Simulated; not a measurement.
**Si5N: single-point calculation**

Si5N (P1, 12 atoms in the cell), computed with DFT PBE, scalar-relativistic, plane waves, PAW, spin-polarised.

The structure was made by a generator, so it may or may not be a known phase. Figures and captions count atoms from 1; the log counts them from 0 in places.

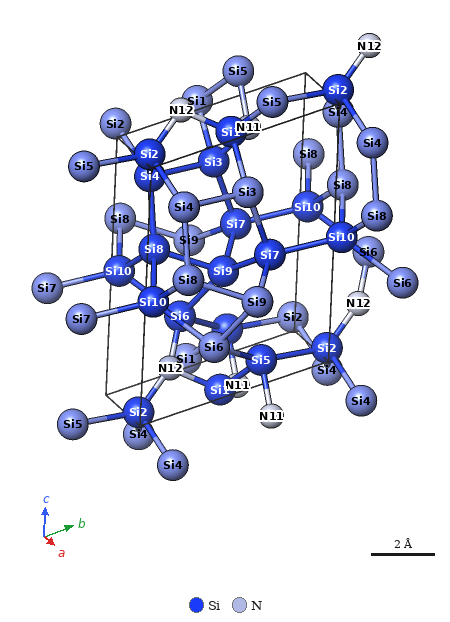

The structure as given in the input (ball-and-stick view of the cell of the calculation, seen slightly off an axis; neighbours outside the cell are drawn fainter; atoms are numbered from 1 in the order of the input). An atom can appear more than once, as a periodic image.

**Input file**
```yaml
crystal:
  lattice:
    - [3.9824295543, 0.0, 0.0]
    - [0.8407535105, 6.328615435, 0.0]
    - [1.3046001643, 2.6785246498, 8.4651877987]
  atoms:
    - { symbol: Si, position: [0.6121800907, 0.4966109792, 0.9704877077] }
    - { symbol: Si, position: [0.7574622177, 0.0347421672, 0.0152824367] }
    - { symbol: Si, position: [0.0860427646, 0.5092873071, 0.7886189316] }
    - { symbol: Si, position: [0.308273595, 0.1271806391, 0.8529881508] }
    - { symbol: Si, position: [0.9572149597, 0.6456886864, 0.0893548694] }
    - { symbol: Si, position: [0.2990706436, 0.3235315341, 0.2603816032] }
    - { symbol: Si, position: [0.0391447984, 0.6522176134, 0.5058950449] }
    - { symbol: Si, position: [0.5041018441, 0.1303372668, 0.5928295964] }
    - { symbol: Si, position: [0.5641698489, 0.4957089148, 0.4242997474] }
    - { symbol: Si, position: [0.0584231526, 0.0309677939, 0.4805689756] }
    - { symbol: "N", position: [0.2477940912, 0.6574401828, 0.903560755], spin: 1.0 }
    - { symbol: "N", position: [0.5661219936, 0.2296202488, 0.1157321812], spin: 1.0 }
basis:
  ecutwfc: 420
kpoints:
  mp_grid: { grid: [4, 4, 2] }
hamiltonian:
  xc: pbe
scf:
  occupations: { method: gaussian, width: 0.1 }
  lower_state_search: "off"
output:
  forces: true
  stress: true
  eigenvalues: true
  populations: true
magnetization:
  spin_polarized: true
```

Run as:
```bash
dft run input.yaml --threads 1 --pin off --max-ram 2560MiB --backend cpu --events-out ev --progress --plain --runs-dir out
```

**Output**
```
Engine: dft, x86_64-unknown-linux-gnu
Pseudopotentials: kind: paw
Pseudopotential: Si, paw, valence charge 4, recommended cutoff 420 eV (normal), Si.paw
Pseudopotential: N, paw, valence charge 5, recommended cutoff 420 eV (normal), N.paw
Functional definition: PBE
  parameter kappa = 0.804
  parameter beta = 0.06672455060314922
  exchange = pbe_x(kappa = kappa, mu = beta*pi^2/3)
  correlation = pbe_c(beta = beta)
Crystal: 12 atoms, lattice volume = 213.350 Å³
Basis set: ecut = 420 eV, 4181 PW (Γ), exchange–correlation on 54×90×120 points (8 copies of the dense FFT grid, shifted against one another)
Bands: 38, of which v1, the nominal top of the filled ones, is band 25 counted from 1 (24 counted from 0)
Symmetry: 1 space group operations
Space group: P1 (ITA 1), of the structure as read, at distance tolerance 6.0e-5 Å
Magnetic group: BNS 1.1 (UNI 1), of the structure as read, at distance tolerance 6.0e-5 Å
k-points: 20 of 32 (time reversal used)
Non-local potential: Si, projectors of the file, l = 0: 2, l = 1: 2, l = 2: 2
Non-local potential: N, projectors of the file, l = 0: 2, l = 1: 2, l = 2: 1
PAW form: soft (Blöchl's): semilocal exchange-correlation on the pseudo side does not see the compensation charge
PAW one-centre angular grid: Si, 110 points (default); XC on 64 Gauss nodes
PAW one-centre angular grid: N, 110 points (default); XC on 64 Gauss nodes
Initial density: superposition of atomic densities (chi_scale 0.1, normalization cell, long waves kept (reshape's long-wave potential 0.67 eV rms))
Starting moments: Σ|m| = 2 μB on 2 of 12 sites
Initial wavefunctions: pseudopotential atomic-orbital guess
Functional: x = pbe(κ = 0.804, μ = 0.2195149727645171), c = pbe(β = 0.06672455060314922)
SCF iter   1: F=—  HF=-7126.281819 eV  |F-HF|=—  |Δ(HF+E_count)|=         —  Δρ=4.04e-2 (↑2.64e-2 ↓4.04e-2)  dr2=1.12e1  dr2_m=7.05e-1  M=0.077 μB ∫|m|=0.579 μB  β_m=0.30  ethr=3.10e-3  ⟨swp⟩=7.7  Hψ=8378  notcnv=0
preconditioner: auto → Kerker (q_TF=auto, 2.142 Å⁻¹)  [metal: Δε(μ)=0.024 eV  Ē_g=9.094 eV  σ=0.100 eV  W_gap=0.13  n_scr=36 (ndim 8)  ℏωp=18.0 eV  f_vac=0.000  D(μ)=1.27/eV (n_scr^D=2)]
spin=Collinear: Kerker preconditioning applied to the charge; magnetization (m = ρ↑ − ρ↓) channel mixes plain (no charge-response kernel on spin).
SCF iter   2: F=—  HF=-7125.274901 eV  |F-HF|=—  |Δ(HF+E_count)|=    1.01e0  Δρ=2.65e-2 (↑2.17e-2 ↓2.65e-2)  dr2=6.45e0  dr2_m=3.93e-1  M=0.063 μB ∫|m|=0.479 μB  β_m=0.30  ethr=3.10e-3  ⟨swp⟩=2.4  Hψ=3023  notcnv=0  defer=252
SCF iter   3: F=—  HF=-7124.220799 eV  |F-HF|=—  |Δ(HF+E_count)|=    1.05e0  Δρ=1.67e-2 (↑1.67e-2 ↓1.00e-2)  dr2=1.70e0  dr2_m=2.29e-1  M=0.036 μB ∫|m|=0.397 μB  β_m=0.30  ethr=3.10e-3  ⟨swp⟩=3.0  Hψ=2650  notcnv=0  defer=252
SCF iter   4: F=—  HF=-7123.975049 eV  |F-HF|=—  |Δ(HF+E_count)|=   2.46e-1  Δρ=9.47e-3 (↑8.35e-3 ↓9.47e-3)  dr2=1.54e-1  dr2_m=1.37e-1  M=0.013 μB ∫|m|=0.307 μB  β_m=0.30  ethr=3.10e-3  ⟨swp⟩=2.6  Hψ=2168  notcnv=0  defer=291
SCF iter   5: F=—  HF=-7124.007569 eV  |F-HF|=—  |Δ(HF+E_count)|=   3.25e-2  Δρ=7.34e-3 (↑6.51e-3 ↓7.34e-3)  dr2=9.34e-2  dr2_m=8.07e-2  M=0.009 μB ∫|m|=0.246 μB  β_m=0.30  ethr=3.08e-4  ⟨swp⟩=1.1  Hψ=1264  notcnv=0  defer=292
SCF iter   6: F=—  HF=-7124.033943 eV  |F-HF|=—  |Δ(HF+E_count)|=   2.64e-2  Δρ=5.07e-3 (↑5.07e-3 ↓4.99e-3)  dr2=6.76e-3  dr2_m=4.83e-2  M=0.006 μB ∫|m|=0.194 μB  β_m=0.30  ethr=1.87e-4  ⟨swp⟩=2.8  Hψ=2362  notcnv=0  defer=292
SCF iter   7: F=—  HF=-7124.045810 eV  |F-HF|=—  |Δ(HF+E_count)|=   1.19e-2  Δρ=3.88e-3 (↑3.88e-3 ↓3.87e-3)  dr2=3.79e-3  dr2_m=2.89e-2  M=0.005 μB ∫|m|=0.156 μB  β_m=0.30  ethr=1.35e-5  ⟨swp⟩=2.5  Hψ=2191  notcnv=0  defer=292
SCF iter   8: F=—  HF=-7124.054592 eV  |F-HF|=—  |Δ(HF+E_count)|=   8.78e-3  Δρ=3.04e-3 (↑3.04e-3 ↓2.93e-3)  dr2=4.19e-4  dr2_m=1.73e-2  M=0.003 μB ∫|m|=0.125 μB  β_m=0.30  ethr=7.58e-6  ⟨swp⟩=2.0  Hψ=2217  notcnv=0  defer=292
Mixer restart at iter 8: flushing history
spin-set hold released at iteration 8 (site moments contracting): the magnetisation degrees of freedom join the quasi-Newton model from the next iteration; the mixer history was flushed
SCF iter   9: F=—  HF=-7124.059049 eV  |F-HF|=—  |Δ(HF+E_count)|=   4.46e-3  Δρ=2.34e-3 (↑2.34e-3 ↓2.31e-3)  dr2=2.93e-4  dr2_m=1.05e-2  M=0.002 μB ∫|m|=0.101 μB  β_m=0.62  ethr=8.38e-7  ⟨swp⟩=2.0  Hψ=2220  notcnv=0  defer=292
SCF iter  10: F=—  HF=-7124.066091 eV  |F-HF|=—  |Δ(HF+E_count)|=   7.04e-3  Δρ=2.58e-4 (↑2.58e-4 ↓1.43e-4)  dr2=9.38e-5  dr2_m=7.48e-5  M=-0.000 μB ∫|m|=0.014 μB  β_m=0.72  ethr=5.86e-7  ⟨swp⟩=3.0  Hψ=3214  notcnv=0  defer=292
SCF iter  11: F=—  HF=-7124.066219 eV  |F-HF|=—  |Δ(HF+E_count)|=   1.28e-4  Δρ=7.76e-5 (↑4.89e-5 ↓7.76e-5)  dr2=3.63e-5  dr2_m=5.22e-6  M=-0.000 μB ∫|m|=0.005 μB  β_m=0.78  ethr=1.88e-7  ⟨swp⟩=2.1  Hψ=2525  notcnv=0  defer=296
SCF iter  12: F=—  HF=-7124.066234 eV  |F-HF|=—  |Δ(HF+E_count)|=   1.51e-5  Δρ=2.51e-5 (↑2.51e-5 ↓1.95e-5)  dr2=1.33e-5  dr2_m=1.91e-7  M=-0.000 μB ∫|m|=0.001 μB  β_m=0.89  ethr=7.27e-8  ⟨swp⟩=2.2  Hψ=2173  notcnv=0  defer=296
SCF iter  13: F=—  HF=-7124.066237 eV  |F-HF|=—  |Δ(HF+E_count)|=   2.93e-6  Δρ=1.26e-5 (↑1.26e-5 ↓8.78e-6)  dr2=3.03e-6  dr2_m=1.09e-7  M=-0.000 μB ∫|m|=0.000 μB  β_m=0.95  ethr=2.66e-8  ⟨swp⟩=2.3  Hψ=2137  notcnv=0  defer=296
SCF iter  14: F=—  HF=-7124.066238 eV  |F-HF|=—  |Δ(HF+E_count)|=   9.15e-7  Δρ=4.70e-6 (↑4.67e-6 ↓4.70e-6)  dr2=1.58e-7  dr2_m=9.01e-9  M=-0.000 μB ∫|m|=0.000 μB  β_m=0.88  ethr=6.07e-9  ⟨swp⟩=2.0  Hψ=2026  notcnv=0  defer=296
iter 15 did not close the SCF: its close was put off for a magnetic moment that had not settled (scf_convergence_deferred on its scf_iter line)
SCF iter  15: F=-7124.066238 eV  HF=-7124.066238 eV  |F-HF|=2.12e-8  |Δ(HF+E_count)|=   2.66e-9  Δρ=2.15e-6 (↑2.14e-6 ↓2.15e-6)  dr2=3.87e-8  dr2_m=2.10e-9  M=-0.000 μB ∫|m|=0.000 μB  β_m=0.82  ethr=2.00e-10  ⟨swp⟩=13.2  Hψ=8790  notcnv=0
iter 16 did not close the SCF: its close was put off for a magnetic moment that had not settled (scf_convergence_deferred on its scf_iter line)
SCF iter  16: F=-7124.066238 eV  HF=-7124.066238 eV  |F-HF|=2.82e-11  |Δ(HF+E_count)|=   3.47e-9  Δρ=6.36e-7 (↑6.36e-7 ↓5.87e-7)  dr2=3.99e-9  dr2_m=2.55e-10  M=0.000 μB ∫|m|=0.000 μB  β_m=0.91  ethr=7.74e-11  ⟨swp⟩=1.8  Hψ=4177  notcnv=0
SCF iter  17: F=-7124.066238 eV  HF=-7124.066238 eV  |F-HF|=8.55e-11  |Δ(HF+E_count)|=   2.16e-9  Δρ=1.33e-7 (↑1.33e-7 ↓1.33e-7)  dr2=3.41e-10  dr2_m=2.29e-12  M=0.000 μB ∫|m|=0.000 μB  ethr=7.99e-12  ⟨swp⟩=1.1  Hψ=3804  notcnv=0
WARN: the starting moments were not kept: the SCF closed with an absolute magnetisation of 5.4e-6 μB, where they sum to 2 μB in size (2 sites). That is at most 0.1 of that sum. Measured as dr2_m measures the in/out step, that magnetisation stands 8.5e-13 eV from none, at or under the dr2_threshold of 1.0e-7 eV: it is no larger than a step whose dr2_m would equal this threshold. The system may hold no moment; this SCF shows only that its start led to no more than that. To try another start: raise the starting moments (crystal.atoms[].spin, magnetization.per_species, magnetization.initial_magnetization, or on a non-collinear deck that types none of these the spinor_matrix: blocks that start its atoms; where the total moment is fixed, keep their sum and leave initial_magnetization as it is; typed ones take the place of any that the run laid by itself, positive ones on a crystal's lanthanoids without a Hubbard term where scf.initial_density.shell_occupations: [] is typed) or, if the notice of its spin-set hold's release reads "site moments contracting" or "site moments show no strong build", lengthen the hold (scf.mixing.spin_hold: { on: { confirm: 4 } }). Each may lead to a state that holds a moment. A second SCF, from the converged charge density, with the starting moments and any scf.initial_density.shell_occupations laid on it anew, would have followed, and was not run: the deck does not ask for one (magnetization.retry_lost_moments is false, the default). To let it run, set magnetization.retry_lost_moments: true and run the deck again, where that key's refused combinations let it; where memory then withholds it, that run's warning says so.
SCF 1 converged in 17 iterations: F = -7124.066238 eV  dr2 = 3.41e-10
  greatest PAW one-centre occupation: 0.801 electrons in one spin orbital (limit 2), on the N atom at site 10 (counted from 0), in its partial waves of l = 0
```

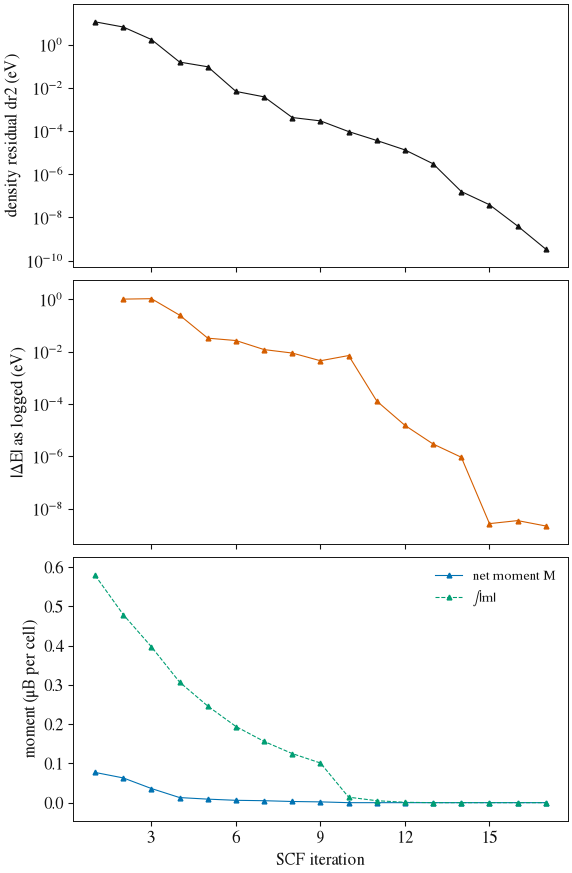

Convergence of the self-consistent field: density residual dr2, size of the energy change and magnetic moment against the SCF iteration. The residual falls at every step. The net moment stays at 0.0 μB per cell, and ∫|m| falls to zero.

```
SCF converged after 17 iterations
Magnetization: 0.0000 μB (25.0000 up, 25.0000 down)
Absolute magnetization: 0.0000 μB (∫|ρ↑−ρ↓|, with the PAW one-centre terms)
Spin contamination: 0.0000 ħ² per cell (⟨S²⟩ above its minimum at these occupations)
Per-site moments (μB) at R_I (Å): [(-5.049963875898307e-8, 0.7136649948095037), (8.865669616539687e-8, 0.7377117238482842), (3.470006997493049e-8, 0.7540875231821834), (-4.6905638846197883e-7, 0.9678017350533673), (1.216279477509162e-8, 0.7725861570421148), (7.577486576900455e-8, 0.7258849463277421), (1.7891288081461784e-7, 0.956064865624446), (1.1945491196488853e-7, 0.9678017350533673), (-2.7382621717520945e-7, 0.956064865624446), (-9.36450600957852e-8, 0.9763245034055664), (5.1790503277031496e-8, 0.7136649948095037), (4.717948625181114e-8, 0.7258849463277421)]
Free energy (F): -7124.066238 eV
Harris-Foulkes:  -7124.066238 eV  (|F-HF|=8.55e-11)
Internal energy: -7124.062992 eV  (E = F + TS)
E sigma→0 (E₀):  -7124.064615 eV
Entropy (-TS):   -0.003245 eV (-0.270 meV/atom)
Fermi energy:    6.669062 eV
--- Per-component energies (eV) ---
  E_band       = 27.437070
  E_kinetic    = 670.589387
  E_local      = -1125.431180  (includes V_loc(G=0)·N_el)
  E_nonlocal   = 347.330700
  E_hartree    = 408.932333
  E_xc         = -672.722394
  E_vxc        = -621.095116  (∫ρ·V_xc dr)
  E_paw        = -5381.011064  (= ΣΔE_a)
  E_vpaw       = -61.821469  (= ΣTr[D̂ρ^β])
  E_aug_tail   = 0.000257  (compensation charges beyond the density's cutoff)
  E_ewald      = -1371.751033
  E_smearing   = -0.003245  (= −TS)
  E_closure    = -0.000000  (closes the sum)
  Σ components = -7124.066238   (vs F -7124.066238, Δ=0.00e0)
--- Forces (eV/Å), atoms counted from 1 ---
  atom   1  Si    -0.01708113    -0.01778864     0.01529986
  atom   2  Si     0.01290837     0.02862779    -0.01876467
  atom   3  Si    -0.00299941     0.00067889     0.00873577
  atom   4  Si     0.00468642    -0.00528612    -0.01456413
  atom   5  Si    -0.01668070     0.01075078     0.00158426
  atom   6  Si     0.00608025     0.03351074    -0.01338205
  atom   7  Si    -0.03061520    -0.00252342    -0.00690971
  atom   8  Si     0.00671266     0.00008629     0.00851245
  atom   9  Si     0.01433926    -0.00977452     0.02018432
  atom  10  Si     0.01736134     0.00572882    -0.00828496
  atom  11  N      0.02260786    -0.00486741    -0.02388807
  atom  12  N     -0.01732232    -0.03914165     0.03147909
  max |Σ_I F_I| component: 2.58e-6 eV/Å
--- Stress (GPa, compression-positive) ---
        0.027543      -0.041210       0.073418
       -0.041208      -0.050986       0.045047
        0.073419       0.045047       0.230001
  P = ⅓ Tr σ = 0.0689 GPa (0.689 kbar)
--- Band table (eV; the first three rows and the last of 40) ---
  k-point 0 ↑: bands = ["-10.6724", "-9.5965", "-5.0102", "-4.0956", "-2.9335", "-2.2927", "-1.8042", "-0.8305", "-0.6727", "-0.2610", "0.2853", "1.6637", "1.8878", "2.3626", "2.7800", "2.9596", "3.4335", "3.7961", "4.3937", "4.5407", "4.8526", "5.5941", "5.7776", "6.4171", "6.7431", "7.1767", "7.4913", "7.8234", "8.1974", "8.4437", "8.8104", "9.1549", "9.7911", "10.2376", "10.2999", "10.4898", "10.9707", "11.1760"]
  k-point 1 ↑: bands = ["-10.6703", "-9.5991", "-5.1922", "-3.6110", "-2.8433", "-2.4795", "-1.8378", "-1.4078", "-0.9565", "-0.0575", "0.9845", "1.5863", "1.7177", "2.3433", "2.5902", "3.0356", "3.5232", "4.0219", "4.2949", "4.9363", "5.1234", "5.4064", "6.1079", "6.1995", "6.4732", "6.8673", "7.4607", "7.5041", "8.0450", "8.6838", "8.8414", "9.2636", "9.8364", "10.0864", "10.1823", "10.3554", "10.5699", "10.9032"]
  k-point 2 ↑: bands = ["-10.6487", "-9.6246", "-4.8614", "-4.3412", "-3.0868", "-2.3661", "-1.7322", "-0.7868", "-0.4656", "-0.1219", "0.7459", "1.4628", "1.9903", "2.2881", "2.7504", "3.0077", "3.4643", "3.7959", "4.1437", "4.5845", "4.9248", "5.2173", "5.6156", "6.0523", "6.4862", "7.0280", "7.5791", "7.8028", "8.2299", "8.5175", "8.9895", "9.4428", "9.6134", "10.0293", "10.3570", "10.8674", "10.9361", "11.3001"]
  k-point 19 ↓: bands = ["-10.2863", "-9.5682", "-3.7913", "-3.4744", "-3.1041", "-2.2949", "-2.1908", "-1.5938", "-0.8071", "-0.2983", "0.4420", "0.4686", "1.2176", "1.3075", "2.4073", "2.6253", "2.8728", "3.2986", "3.7448", "4.1883", "4.2947", "4.8575", "5.1754", "5.3331", "5.5669", "6.7650", "7.4460", "8.0962", "8.2770", "9.0115", "9.1971", "9.3344", "9.9320", "10.1586", "10.5132", "10.8489", "11.4051", "11.8641"]
--- Löwdin populations: 12 sites ---
  site symbol       q [e]    m [muB]
     0     Si      3.2604    -0.0000
     1     Si      3.5407     0.0000
     2     Si      3.6313     0.0000
     3     Si      3.9881    -0.0000
     4     Si      3.7495     0.0000
     5     Si      3.5241     0.0000
     6     Si      3.9771     0.0000
     7     Si      3.9322     0.0000
     8     Si      4.0578    -0.0000
     9     Si      3.9782    -0.0000
    10      N      5.8296     0.0000
    11      N      5.8555     0.0000
  spilling = 0.013512 (of n_electrons = 50.000000)
```

**Results in brief**

```csv
quantity,value
outcome,converged
space group (tolerance 0.01 Å),P1 (1)
electrons treated,50
free energy,−7124.0662 eV
Fermi energy,6.669 eV
gap on the k-point mesh,none (metallic)
net moment of the cell,0.00 μB
integrated absolute moment,0.00 μB
pressure,0.07 GPa
largest force (length of the vector),0.053 eV/Å
hardware,"1 thread of Intel Xeon @ 2.70GHz, 189 GiB of memory available, shared host"
wall time,58 s
peak memory,0.55 GiB
```

**Remarks**

Warnings of the run: some starting moments were not kept.
